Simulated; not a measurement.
# Geometry relaxation, with input and output: InHCl₃F

The run: geometry relaxation of InHCl₃F. Method and program: RHF/def2-SVP.

The input holds or restrains some coordinates. It belongs to a series of runs on one base structure; here: pulled along the bonds that form and break, towards end B.

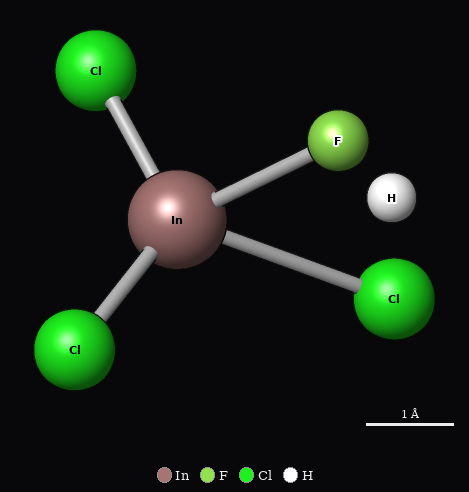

The starting structure (ball-and-stick view, seen at a tilt). Sticks mark near contacts. Bond lengths as drawn: Cl–In 2.29 to 2.85 Å and F–In 2.36 Å.

### Input
```yaml
crystal:
  periodic: [false, false, false]
  atoms:
    - { symbol: In, position_ang: [-0.572, -0.165, -0.5357] }
    - { symbol: F, position_ang: [0.4431, -0.487, 1.5746] }
    - { symbol: Cl, position_ang: [-0.3644, -1.9569, -1.9536] }
    - { symbol: Cl, position_ang: [-2.5391, 0.9367, -0.1286] }
    - { symbol: H, position_ang: [1.2271, 0.322, 1.169] }
    - { symbol: Cl, position_ang: [1.8054, 1.3502, -0.1257] }
basis:
  gaussian: { orbitals: def2-SVP }
hamiltonian:
  xc: hf
relax:
  f_tol: 0.15
  max_steps: 25
  restrain:
    - { distance: [0, 5], at: 2.44, k: 30.0 }
    - { distance: [4, 1], at: 0.88, k: 30.0 }
    - { distance: [0, 1], at: 3.29, k: 30.0 }
    - { distance: [4, 5], at: 2.63, k: 30.0 }
```

Launched with:
```bash
dft run input.yaml --threads 2 --pin off --max-ram 3072MiB --backend cpu --events-out ev --progress --plain --runs-dir out
```

### What the program printed
```
The last accepted step is kept in [file] (removed where the run ends without a failure and the disk answers)
Engine: dft, x86_64-unknown-linux-gnu
Functional definition: HF
  exchange = exact_x
  correlation = 0
1072 factors; integrals over basis functions are off by at most 2.0e-4 eV
mean field evaluation 1: about -45368.1291 eV, gradient 3.1e1 eV
mean field evaluation 2: about -45368.2105 eV, gradient 3.1e1 eV
mean field evaluation 4: about -45370.4886 eV, gradient 2.0e0 eV
mean field evaluation 8: about -45370.5132 eV, gradient 3.2e-4 eV
mean field -45370.51321682 eV, -1667.3356074796 hartree, gradient 3.9e-5 eV, S^2 0.000000; 0 other end points of the search recorded, 0 dependent functions left out
the calculation of the forces begins
reference -45370.51321682 eV, -1667.3356074796 hartree; 41, 41 occupied and 58, 58 virtual orbitals, 1072 factors
relax step   1: F+E_penalty+E_count = -45370.51321682 eV  Δ(F+E_penalty+E_count) = +0.000e0 eV  max|allowed force component| = 2.548e0 eV/Å  E_restraint = 28.46171672 eV  max|allowed force component, restraints' pulls added| = 2.375e1 eV/Å  Δτ_max = 0.0000 Å  (35 SCF iters, accepted)
  distance In 0 - Cl 5 = 2.8489 Å
  distance H 4 - F 1 = 1.1974 Å
  distance In 0 - F 1 = 2.3638 Å
  distance H 4 - Cl 5 = 1.7515 Å
these checks for a lower state are left out or cut short: starts, cluster_reference, orbital_swaps, neighbouring_geometries, increment
1072 factors; integrals over basis functions are off by at most 2.0e-4 eV
mean field evaluation 16: about -45370.9994 eV, gradient 6.8e-3 eV
mean field -45370.99939213 eV, -1667.3534740927 hartree, gradient 8.8e-5 eV, S^2 0.000000; 0 other end points of the search recorded, 0 dependent functions left out
the calculation of the forces begins
reference -45370.99939213 eV, -1667.3534740927 hartree; 41, 41 occupied and 58, 58 virtual orbitals, 1072 factors
relax step   2: F+E_penalty+E_count = -45370.99939213 eV  Δ(F+E_penalty+E_count) = -4.862e-1 eV  max|allowed force component| = 2.838e0 eV/Å  E_restraint = 12.18351404 eV  max|allowed force component, restraints' pulls added| = 1.695e1 eV/Å  Δτ_max = 0.1948 Å  (34 SCF iters, accepted)
  distance In 0 - Cl 5 = 2.7505 Å
  distance H 4 - F 1 = 1.0261 Å
  distance In 0 - F 1 = 2.6838 Å
  distance H 4 - Cl 5 = 2.0581 Å
these checks for a lower state are left out or cut short: starts, cluster_reference, orbital_swaps, neighbouring_geometries, increment
1072 factors; integrals over basis functions are off by at most 2.2e-4 eV
mean field -45371.40809260 eV, -1667.3684935582 hartree, gradient 8.1e-5 eV, S^2 0.000000; 0 other end points of the search recorded, 0 dependent functions left out
the calculation of the forces begins
reference -45371.40809260 eV, -1667.3684935582 hartree; 41, 41 occupied and 58, 58 virtual orbitals, 1072 factors
relax step   3: F+E_penalty+E_count = -45371.40809260 eV  Δ(F+E_penalty+E_count) = -4.087e-1 eV  max|allowed force component| = 1.946e0 eV/Å  E_restraint = 3.34655457 eV  max|allowed force component, restraints' pulls added| = 9.948e0 eV/Å  Δτ_max = 0.1946 Å  (33 SCF iters, accepted)
  distance In 0 - Cl 5 = 2.6125 Å
  distance H 4 - F 1 = 0.8767 Å
  distance In 0 - F 1 = 2.9469 Å
  distance H 4 - Cl 5 = 2.3550 Å
these checks for a lower state are left out or cut short: starts, cluster_reference, orbital_swaps, neighbouring_geometries, increment
1072 factors; integrals over basis functions are off by at most 2.0e-4 eV
mean field evaluation 32: about -45371.6102 eV, gradient 8.2e-5 eV
mean field -45371.61022875 eV, -1667.3759219244 hartree, gradient 8.2e-5 eV, S^2 0.000000; 0 other end points of the search recorded, 0 dependent functions left out
the calculation of the forces begins
reference -45371.61022875 eV, -1667.3759219244 hartree; 41, 41 occupied and 58, 58 virtual orbitals, 1072 factors
relax step   4: F+E_penalty+E_count = -45371.61022875 eV  Δ(F+E_penalty+E_count) = -2.021e-1 eV  max|allowed force component| = 2.575e0 eV/Å  E_restraint = 0.09578314 eV  max|allowed force component, restraints' pulls added| = 3.284e0 eV/Å  Δτ_max = 0.1912 Å  (33 SCF iters, accepted)
  distance In 0 - Cl 5 = 2.4275 Å
  distance H 4 - F 1 = 0.8604 Å
  distance In 0 - F 1 = 3.2198 Å
  distance H 4 - Cl 5 = 2.5997 Å
these checks for a lower state are left out or cut short: starts, cluster_reference, orbital_swaps, neighbouring_geometries, increment
1073 factors; integrals over basis functions are off by at most 2.0e-4 eV
mean field -45371.72555507 eV, -1667.3801600886 hartree, gradient 8.8e-5 eV, S^2 0.000000; 0 other end points of the search recorded, 0 dependent functions left out
the calculation of the forces begins
reference -45371.72555507 eV, -1667.3801600886 hartree; 41, 41 occupied and 58, 58 virtual orbitals, 1073 factors
relax step   5: F+E_penalty+E_count = -45371.72555507 eV  Δ(F+E_penalty+E_count) = -1.153e-1 eV  max|allowed force component| = 7.838e-1 eV/Å  E_restraint = 0.02796189 eV  max|allowed force component, restraints' pulls added| = 7.723e-1 eV/Å  Δτ_max = 0.2000 Å  (33 SCF iters, accepted)
  distance In 0 - Cl 5 = 2.4204 Å
  distance H 4 - F 1 = 0.8954 Å
  distance In 0 - F 1 = 3.2554 Å
  distance H 4 - Cl 5 = 2.6231 Å
these checks for a lower state are left out or cut short: starts, cluster_reference, orbital_swaps, neighbouring_geometries, increment
1073 factors; integrals over basis functions are off by at most 2.0e-4 eV
mean field -45371.74697474 eV, -1667.3809472471 hartree, gradient 8.6e-5 eV, S^2 0.000000; 0 other end points of the search recorded, 0 dependent functions left out
the calculation of the forces begins
reference -45371.74697474 eV, -1667.3809472471 hartree; 41, 41 occupied and 58, 58 virtual orbitals, 1073 factors
relax step   6: F+E_penalty+E_count = -45371.74697474 eV  Δ(F+E_penalty+E_count) = -2.142e-2 eV  max|allowed force component| = 7.751e-1 eV/Å  E_restraint = 0.01816393 eV  max|allowed force component, restraints' pulls added| = 4.093e-2 eV/Å  Δτ_max = 0.1117 Å  (33 SCF iters, accepted)
  distance In 0 - Cl 5 = 2.4118 Å
  distance H 4 - F 1 = 0.8985 Å
  distance In 0 - F 1 = 3.2812 Å
  distance H 4 - Cl 5 = 2.6297 Å
these checks for a lower state are left out or cut short: starts, cluster_reference, orbital_swaps, neighbouring_geometries, increment
1075 factors; integrals over basis functions are off by at most 1.9e-4 eV
mean field -45371.59625944 eV, -1667.3754085619 hartree, gradient 1.8e-5 eV, S^2 0.000000; 0 other end points of the search recorded, 0 dependent functions left out
the calculation of the forces begins
reference -45371.59625944 eV, -1667.3754085619 hartree; 41, 41 occupied and 58, 58 virtual orbitals, 1075 factors
relax step   7: F+E_penalty+E_count = -45371.59625944 eV  Δ(F+E_penalty+E_count) = +1.507e-1 eV  max|allowed force component| = 2.824e0 eV/Å  E_restraint = 0.12060662 eV  max|allowed force component, restraints' pulls added| = 4.984e0 eV/Å  Δτ_max = 0.1985 Å  (35 SCF iters, rejected (line search))
  distance In 0 - Cl 5 = 2.4152 Å
  distance H 4 - F 1 = 0.9597 Å
  distance In 0 - F 1 = 3.2942 Å
  distance H 4 - Cl 5 = 2.6624 Å
these checks for a lower state are left out or cut short: starts, cluster_reference, orbital_swaps, neighbouring_geometries, increment
1073 factors; integrals over basis functions are off by at most 2.0e-4 eV
mean field -45371.74681288 eV, -1667.3809412987 hartree, gradient 8.7e-5 eV, S^2 0.000000; 0 other end points of the search recorded, 0 dependent functions left out
the calculation of the forces begins
reference -45371.74681288 eV, -1667.3809412987 hartree; 41, 41 occupied and 58, 58 virtual orbitals, 1073 factors
relax step   8: F+E_penalty+E_count = -45371.74681288 eV  Δ(F+E_penalty+E_count) = +1.619e-4 eV  max|allowed force component| = 7.950e-1 eV/Å  E_restraint = 0.01839834 eV  max|allowed force component, restraints' pulls added| = 7.302e-2 eV/Å  Δτ_max = 0.0213 Å  (34 SCF iters, accepted)
  distance In 0 - Cl 5 = 2.4110 Å
  distance H 4 - F 1 = 0.8989 Å
  distance In 0 - F 1 = 3.2848 Å
  distance H 4 - Cl 5 = 2.6300 Å
1073 factors; integrals over basis functions are off by at most 2.0e-4 eV
mean field evaluation 64: about -45371.7468 eV, gradient 8.7e-5 eV
```

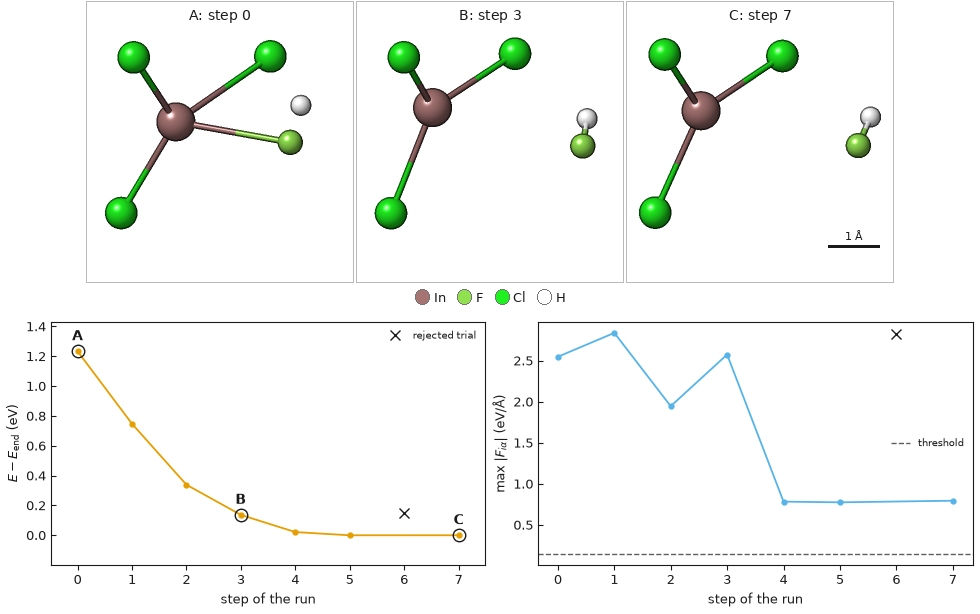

Frames of the restrained relaxation (ball-and-stick view, seen at a tilt) above the curves, on which the letters mark them (the first geometry is step 0 here and step 1 in the log).

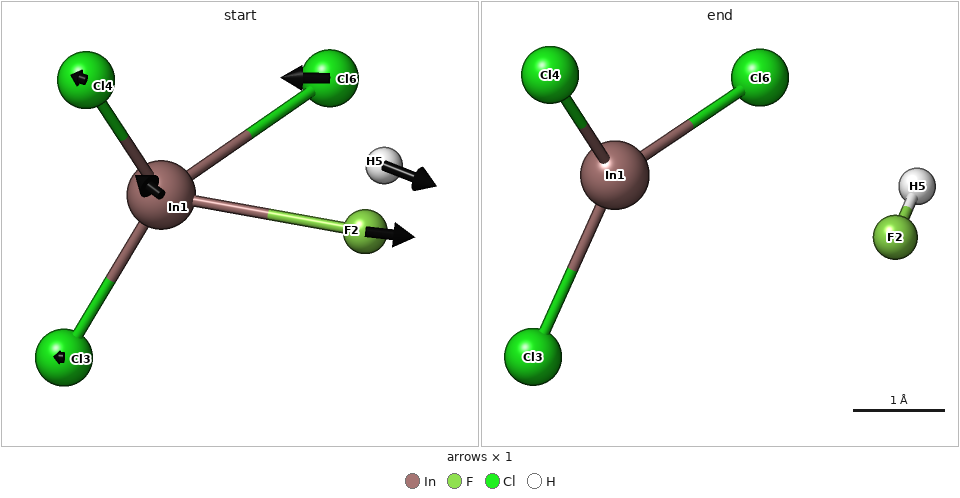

Before (left) and after (right) the restrained relaxation, at one scale (ball-and-stick view, seen at a tilt). The black arrows give the displacements, at true length. The largest move after the best rigid fit is that of H5, 0.69 Å. By element the largest moves are H 0.69 Å, F 0.56 Å, Cl 0.55 Å, In 0.44 Å. Among the contacts that change: In1–F2 2.364 → 3.285 Å, In1–Cl6 2.849 → 2.411 Å, F2–H5 1.197 → 0.899 Å, In1–Cl3 2.294 → 2.320 Å. New bonds form: F2–H5 (1.20 → 0.90 Å). Among the angles that change: Cl3–In1–Cl6 115.4° → 118.3°, Cl4–In1–Cl6 115.8° → 118.5°. After 7 geometry steps the energy has fallen by 1.234 eV. Largest force component: 2.5 eV/Å at the start, 0.8 eV/Å at the end. The line search rejected the trial step at point 6 (counted from 0) and went back. (Atoms are counted from 1 in the order of the input.)

```
mean field -45371.74681288 eV, -1667.3809412987 hartree, gradient 8.7e-5 eV, S^2 0.000000; 1 other end points of the search recorded, 0 dependent functions left out
the calculation of the forces begins
reference -45371.74681288 eV, -1667.3809412987 hartree; 41, 41 occupied and 58, 58 virtual orbitals, 1073 factors
Total energy: -45371.74681288 eV, -1667.3809412987 hartree
Atom 0 at    -0.571317     0.065816    -0.922788 Å, force     0.795001     0.372919     0.345604 eV/Å
Atom 1 at     0.757466    -0.538999     2.019697 Å, force    -0.478662    -0.325048    -0.086588 eV/Å
Atom 2 at    -0.404104    -1.936326    -2.083734 Å, force    -0.001950     0.007634     0.016808 eV/Å
Atom 3 at    -2.604069     1.011157    -0.328083 Å, force    -0.000008    -0.002474     0.004826 eV/Å
Atom 4 at     1.375876     0.081243     1.817695 Å, force     0.370207     0.353912    -0.129538 eV/Å
Atom 5 at     1.446246     1.317109    -0.502787 Å, force    -0.684588    -0.406944    -0.151113 eV/Å
Dipole moment:     0.128538     0.140648    -0.045155 e Å
```

### Trajectory as extended XYZ (Å, eV, eV/Å), 8 frames, from step=1 to step=8
```
6
Properties=species:S:1:pos:R:3:forces:R:3 step=1 energy=-45370.51322
In   -0.5720   -0.1650   -0.5357    1.7256   0.5739   1.2990
F     0.4431   -0.4870    1.5746    1.7529   2.5476  -2.3971
Cl   -0.3644   -1.9569   -1.9536    0.1821  -0.1826  -0.1239
Cl   -2.5391    0.9367   -0.1286   -0.2089   0.2703   0.0791
H     1.2271    0.3220    1.1690   -1.7557  -1.8460   0.7523
Cl    1.8054    1.3502   -0.1257   -1.6960  -1.3633   0.3907
6
Properties=species:S:1:pos:R:3:forces:R:3 step=2 energy=-45370.99939
In   -0.5476   -0.0712   -0.6819    1.8895   1.2553   0.8978
F     0.5407   -0.4959    1.7342    2.0108   2.8381  -2.4741
Cl   -0.3618   -1.9596   -1.9582    0.1427  -0.3263  -0.1900
Cl   -2.5407    0.9407   -0.1296   -0.0540   0.1324   0.0616
H     1.1578    0.2044    1.3080   -1.9638  -2.5939   1.9521
Cl    1.7517    1.3815   -0.2724   -2.0252  -1.3056  -0.2474
6
Properties=species:S:1:pos:R:3:forces:R:3 step=3 energy=-45371.40809
In   -0.5113    0.0297   -0.8162    1.5426   1.1822   0.6852
F     0.6127   -0.5024    1.8555   -1.7430  -1.6732   0.5732
Cl   -0.3603   -1.9638   -1.9601    0.0842  -0.1234  -0.1003
Cl   -2.5383    0.9405   -0.1292    0.2123   0.0015  -0.0720
H     1.1194    0.0979    1.4662    1.8494   1.8308  -0.7847
Cl    1.6779    1.3981   -0.4162   -1.9456  -1.2179  -0.3013
6
Properties=species:S:1:pos:R:3:forces:R:3 step=4 energy=-45371.61023
In   -0.4922    0.1280   -0.9530    0.7028   0.2970   0.5424
F     0.6451   -0.5442    1.9833   -2.3900  -2.4417   1.0713
Cl   -0.3554   -1.9550   -1.9693    0.0281   0.0874  -0.0655
Cl   -2.5168    0.9451   -0.1469    0.1299   0.0407  -0.1301
H     1.1704    0.0457    1.6421    2.4542   2.5745  -1.2739
Cl    1.5491    1.3804   -0.5563   -0.9250  -0.5580  -0.1442
6
Properties=species:S:1:pos:R:3:forces:R:3 step=5 energy=-45371.72555
In   -0.5356    0.1079   -0.9713    0.7564   0.3418   0.6251
F     0.6454   -0.4788    2.0051   -0.6660  -0.4283  -0.0399
Cl   -0.3815   -1.9476   -2.0371    0.0189   0.0495  -0.0571
Cl   -2.5652    0.9563   -0.2211    0.0702   0.0286  -0.1068
H     1.3419    0.0181    1.7412    0.6043   0.4743  -0.1806
Cl    1.4951    1.3442   -0.5168   -0.7838  -0.4659  -0.2407
6
Properties=species:S:1:pos:R:3:forces:R:3 step=6 energy=-45371.74698
In   -0.5635    0.0674   -0.9207    0.7751   0.3752   0.3395
F     0.7418   -0.5290    2.0301   -0.4985  -0.3329  -0.0934
Cl   -0.4039   -1.9348   -2.0835    0.0065   0.0140   0.0209
Cl   -2.5988    1.0024   -0.3171    0.0085   0.0009   0.0032
H     1.3706    0.0704    1.8008    0.4043   0.3746  -0.1326
Cl    1.4539    1.3237   -0.5095   -0.6960  -0.4318  -0.1375
6
Properties=species:S:1:pos:R:3:forces:R:3 step=7 energy=-45371.59626 accepted=F
In   -0.6081    0.0874   -1.0043    0.9246   0.3674   0.7161
F     0.6888   -0.4297    1.9794    2.6045   1.2337  -0.2649
Cl   -0.3998   -1.9491   -2.0953   -0.0271   0.0228  -0.0607
Cl   -2.6313    0.9972   -0.3259   -0.0200   0.0083  -0.0913
H     1.5373    0.0097    1.8900   -2.8240  -1.3472   0.1699
Cl    1.4133    1.2845   -0.4441   -0.6580  -0.2849  -0.4691
6
Properties=species:S:1:pos:R:3:forces:R:3 step=8 energy=-45371.74681
In   -0.5713    0.0658   -0.9228    0.7950   0.3729   0.3456
F     0.7575   -0.5390    2.0197   -0.4787  -0.3250  -0.0866
Cl   -0.4041   -1.9363   -2.0837   -0.0019   0.0076   0.0168
Cl   -2.6041    1.0112   -0.3281    0.0000  -0.0025   0.0048
H     1.3759    0.0812    1.8177    0.3702   0.3539  -0.1295
Cl    1.4462    1.3171   -0.5028   -0.6846  -0.4069  -0.1511
```

### Summary

```csv
quantity,value
outcome,converged under the restraints of the input
total energy,−45371.7468 eV
mean-field energy,−45371.7468 eV
"largest force (length of the vector) at the end, held atoms and coordinates included",0.944 eV/Å
hardware,"2 threads of Intel Xeon (Granite Rapids), 16 GiB of memory available, shared host"
wall time,9.7 s (CPU time 18 s)
peak memory,0.24 GiB
```
